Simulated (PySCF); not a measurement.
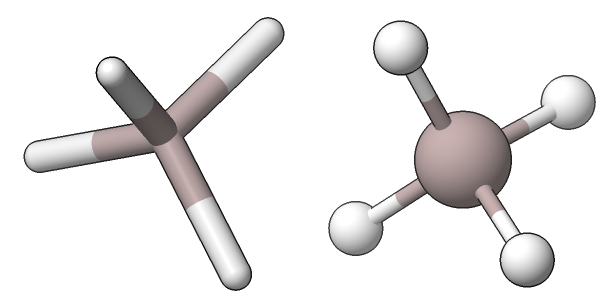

Both panels show the same species. Colours: aluminium light grey, hydrogen white.

The species has charge −1 and is a spin singlet. The geometry was computed by an optimisation with PBE0-D3(BJ)/def2-SVP. No frequency run is at hand to confirm it as a minimum.

Identify the structure.

The species is AlH₄⁻. Its SMILES string is `[AlH4-]`. This geometry has Td symmetry. Coordination: 1 Al tetrahedral.

Cost: the PBE0-D3(BJ)/def2-SVP geometry optimisation behind this (5 atoms in its input) took 1.3 s of wall time on one thread (processor not recorded).
